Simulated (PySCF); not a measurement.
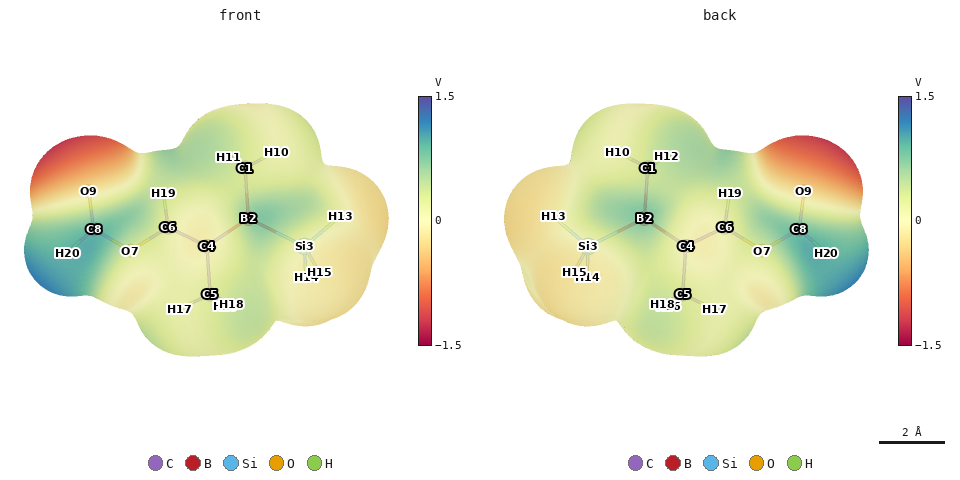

Figure. C5H11BO2Si (SMILES CB([SiH3])/C(C)=C/OC=O). The molecular electrostatic potential painted on the density surface at 0.001 e/bohr³, seen from the front and from behind; the colour scale runs from red (negative) to blue (positive).

Geometry: GFN2-xTB.

All numbers below come from PBE0/pcSseg-1, SCF density, gas phase, non-relativistic (PySCF 2.14.0).

```xyz
20

C    -1.3444    1.8185   -0.1343
B    -1.1477    0.3046    0.2690
Si   -2.6487   -0.7257    1.0211
C     0.2440   -0.3686    0.0575
C     0.4123   -1.8404    0.3236
C     1.3016    0.3514   -0.3408
O     2.5564   -0.1965   -0.5228
C     3.5441    0.5996   -0.9144
O     3.4806    1.7735   -1.1277
H    -2.3748    2.1614   -0.0624
H    -1.0007    2.0315   -1.1460
H    -0.7537    2.4621    0.5198
H    -3.8600    0.0719    1.2721
H    -2.3594   -1.3827    2.3075
H    -3.0941   -1.8176    0.1366
H     0.1718   -2.0571    1.3629
H     1.4273   -2.1704    0.1199
H    -0.2775   -2.4113   -0.2951
H     1.2582    1.4130   -0.5441
H     4.4595   -0.0066   -1.0175
```

### Where is the surface potential most negative and most positive?

The most negative region (about −1.2 V) lies over O9, the most positive (about +1.2 V) over H20. O9 is a likely acceptor of a hydrogen bond.

### What dipole moment does the calculation give?

Its dipole moment is 1.52 D.

Time and hardware: the PBE0/pcSseg-1 NMR shielding run behind this (20 atoms in its input) took 61 s of wall time on one thread of Arm Neoverse V1, with a peak memory of 1 GiB. The host was shared, so the time is rough.
